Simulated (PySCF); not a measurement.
## Property calculation, with input and output: C3H7NSi

System: C3H7NSi.
Method: HF/def2-SVP, RHF (PySCF 2.14.0).

The geometry comes from this level: GFN2-xTB.

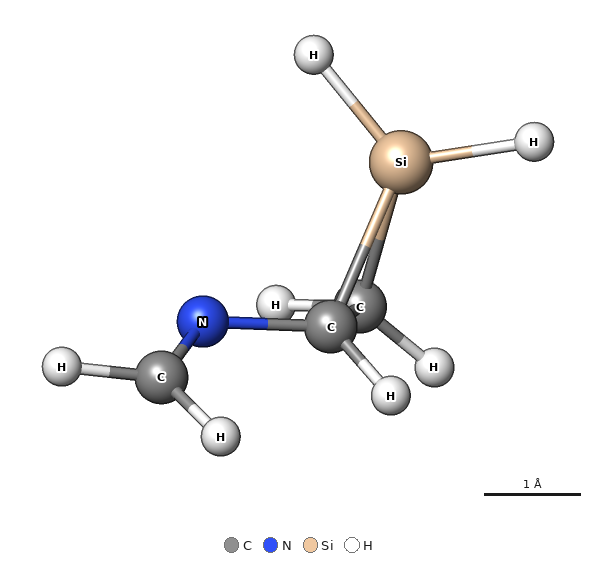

The input geometry (ball-and-stick view, seen at a tilt).

Input file (input.py)
```python
import numpy
from pyscf import gto, scf, lo

molecule = gto.Mole()
molecule.atom = '''
C     -0.318390     1.735830     1.400690
N      0.080650     1.128870     0.371210
C     -0.365660    -0.143140     0.061360
C     -0.305120    -0.531810    -1.420270
Si     1.048700    -1.352880    -0.422680
H     -1.065170     1.337000     2.097230
H      0.098190     2.705780     1.622380
H     -1.218680    -0.523440     0.633580
H     -0.055930     0.286660    -2.080480
H     -1.151130    -1.101860    -1.778200
H      0.865670    -2.737230    -0.023020
H      2.386870    -0.803780    -0.461810
'''
molecule.basis = 'def2-svp'
molecule.max_memory = 40
molecule.verbose = 3
molecule.charge = 0
molecule.build()

mf = scf.RHF(molecule)
mf.direct_scf_tol = 1e-10
mf.conv_tol = 1e-08
mf.max_cycle = 60
mf.kernel()

e_final = mf.e_tot
print('E(%s) = %.9f' % ('HF', e_final))
dip = mf.dip_moment()
pop, q = mf.mulliken_pop()
quad = mf.quad_moment()
occ = mf.mo_coeff[:, mf.mo_occ > 0]
iaos = lo.vec_lowdin(lo.iao.iao(molecule, occ), mf.get_ovlp())
c = iaos.T @ mf.get_ovlp() @ occ
pop_iao, q_iao = scf.hf.mulliken_pop(lo.iao.reference_mol(molecule), (c * mf.mo_occ[mf.mo_occ > 0]) @ c.T, numpy.eye(c.shape[0]), verbose=0)
print('IAO charges', numpy.round(q_iao, 4))
```

Run as:
```bash
OMP_NUM_THREADS=1 python input.py
```

Output
```
converged SCF energy = -460.7556251548
E(HF) = -460.755625155
Dipole moment(X, Y, Z, Debye): -0.38839, -1.02516,  0.75307
 ** Mulliken pop  **
pop of  0 C 1s            1.98963
pop of  0 C 2s            0.86916
pop of  0 C 3s            0.24133
pop of  0 C 2px           0.60951
pop of  0 C 2py           0.69088
pop of  0 C 2pz           0.66700
pop of  0 C 3px           0.32551
pop of  0 C 3py           0.26168
pop of  0 C 3pz           0.23112
pop of  0 C 3dxy          0.00816
pop of  0 C 3dyz          0.01434
pop of  0 C 3dz^2         0.01488
pop of  0 C 3dxz          0.01307
pop of  0 C 3dx2-y2       0.00895
pop of  1 N 1s            1.99024
pop of  1 N 2s            1.00730
pop of  1 N 3s            0.56817
pop of  1 N 2px           0.76388
pop of  1 N 2py           0.75676
pop of  1 N 2pz           0.80655
pop of  1 N 3px           0.55358
pop of  1 N 3py           0.36722
pop of  1 N 3pz           0.44252
pop of  1 N 3dxy          0.00856
pop of  1 N 3dyz          0.00503
pop of  1 N 3dz^2         0.01160
pop of  1 N 3dxz          0.00603
pop of  1 N 3dx2-y2       0.00509
pop of  2 C 1s            1.98908
pop of  2 C 2s            0.86392
pop of  2 C 3s            0.35281
pop of  2 C 2px           0.69394
pop of  2 C 2py           0.65489
pop of  2 C 2pz           0.69177
pop of  2 C 3px           0.41801
pop of  2 C 3py           0.19501
pop of  2 C 3pz           0.28354
pop of  2 C 3dxy          0.01265
pop of  2 C 3dyz          0.01356
pop of  2 C 3dz^2         0.01521
pop of  2 C 3dxz          0.00843
pop of  2 C 3dx2-y2       0.01081
pop of  3 C 1s            1.98897
pop of  3 C 2s            0.84988
pop of  3 C 3s            0.31978
pop of  3 C 2px           0.68565
pop of  3 C 2py           0.69747
pop of  3 C 2pz           0.66300
pop of  3 C 3px           0.40347
pop of  3 C 3py           0.38483
pop of  3 C 3pz           0.19623
pop of  3 C 3dxy          0.00582
pop of  3 C 3dyz          0.00806
pop of  3 C 3dz^2         0.01090
pop of  3 C 3dxz          0.00608
pop of  3 C 3dx2-y2       0.00213
pop of  4 Si 1s           1.99938
pop of  4 Si 2s           1.99029
pop of  4 Si 3s           0.91793
pop of  4 Si 4s           0.18929
pop of  4 Si 2px          1.98075
pop of  4 Si 2py          1.98054
pop of  4 Si 2pz          1.98086
pop of  4 Si 3px          0.43299
pop of  4 Si 3py          0.42076
pop of  4 Si 3pz          0.40369
pop of  4 Si 4px          0.25783
pop of  4 Si 4py          0.25764
pop of  4 Si 4pz          0.36210
pop of  4 Si 3dxy         0.05486
pop of  4 Si 3dyz         0.02992
pop of  4 Si 3dz^2        0.02889
pop of  4 Si 3dxz         0.04437
pop of  4 Si 3dx2-y2      0.06695
pop of  5 H 1s            0.76120
pop of  5 H 2s            0.18630
pop of  5 H 2px           0.01059
pop of  5 H 2py           0.00486
pop of  5 H 2pz           0.00889
pop of  6 H 1s            0.76620
pop of  6 H 2s            0.15923
pop of  6 H 2px           0.00589
pop of  6 H 2py           0.01608
pop of  6 H 2pz           0.00266
pop of  7 H 1s            0.75604
pop of  7 H 2s            0.17385
pop of  7 H 2px           0.01276
pop of  7 H 2py           0.00431
pop of  7 H 2pz           0.00703
pop of  8 H 1s            0.73928
pop of  8 H 2s            0.14964
pop of  8 H 2px           0.00545
pop of  8 H 2py           0.01276
pop of  8 H 2pz           0.00851
pop of  9 H 1s            0.74513
pop of  9 H 2s            0.15243
pop of  9 H 2px           0.01310
pop of  9 H 2py           0.00867
pop of  9 H 2pz           0.00502
pop of  10 H 1s           0.74724
pop of  10 H 2s           0.35771
pop of  10 H 2px          0.00080
pop of  10 H 2py          0.00990
pop of  10 H 2pz          0.00212
pop of  11 H 1s           0.74582
pop of  11 H 2s           0.34469
pop of  11 H 2px          0.00932
pop of  11 H 2py          0.00247
pop of  11 H 2pz          0.00135
 ** Mulliken atomic charges  **
charge of    0C =      0.05478
charge of    1N =     -0.29253
charge of    2C =     -0.20362
charge of    3C =     -0.22228
charge of    4Si =      0.60096
charge of    5H =      0.02816
charge of    6H =      0.04995
charge of    7H =      0.04600
charge of    8H =      0.08436
charge of    9H =      0.07564
charge of   10H =     -0.11777
charge of   11H =     -0.10365
Traceless quadrupole moment (Debye*A):

IAO charges [-0.1025 -0.268  -0.2216 -0.5044  0.7733  0.0902  0.1308  0.0981  0.1491
  0.1381 -0.1486 -0.1345]
```

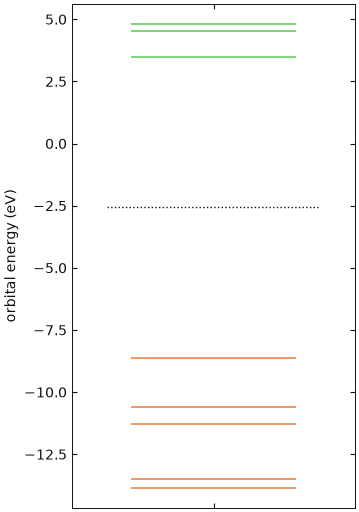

Orbital energies near the frontier; the dotted line parts filled from empty levels, and levels within 0.02 eV of each other stand side by side. Highest filled −8.61 eV, lowest empty 3.49 eV, 12.10 eV apart.

Summary

- outcome: converged
- total energy: −460.755625 hartree
- basis functions: 109
- HOMO: −8.61 eV
- LUMO: 3.49 eV
- dipole moment: 1.33 D
- hardware: 1 thread of Arm Neoverse V1, 24 GiB of memory available, shared host
- wall time: 11 s
- peak memory: 0.12 GiB
